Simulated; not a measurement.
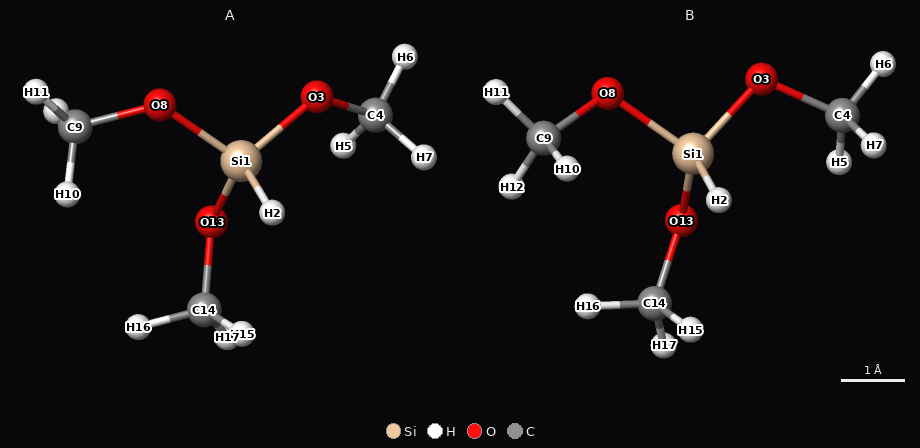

Two geometries of C3H10O3Si, drawn at one scale. One is the start of a relaxation, the other its converged end. The picture is a ball-and-stick view, seen at a tilt.

Theory: RKS B3LYP/STO-3G. Settings: no spin polarisation; force threshold 0.02 eV/Å; at most 40 steps.

Q: Which geometry has the lower energy?

A: Structure B is the relaxed one. The run prepares the start of a later molecular dynamics calculation, from a guessed geometry. The energy falls by 0.686 eV in 28 accepted moves (31 points after the start). Largest force component: 2.5 eV/Å at the start, 0.011 eV/Å at the end. The line search rejected the trial steps at points 17, 22, 23 of the run, counted from 0. The forces were under the threshold at step 18 (counted from 0), but the run went on from there. The largest move after the best rigid fit is that of H12, 1.38 Å. By element the largest moves are H 1.38 Å, O 0.76 Å, Si 0.51 Å, C 0.32 Å. Some distances before and after: O13–C14 1.420 → 1.460 Å, Si1–O13 1.679 → 1.714 Å, C14–H15 1.110 → 1.114 Å. Among the angles between lasting bonds that change: Si1–O3–C4 125.0° → 111.3°, Si1–O8–C9 125.0° → 112.4°, Si1–O13–C14 125.0° → 113.2°. Among other motions, groups turn about Si1–O8 by about 55°, Si1–O3 by about 30°, O13–C14 by about 25°. Cost: 2.6 min on 1 thread of Arm Neoverse V1, with other jobs on the host, peak memory 0.14 GiB.

Limits of the set-up: STO-3G is a minimal basis, so the numbers are rough.
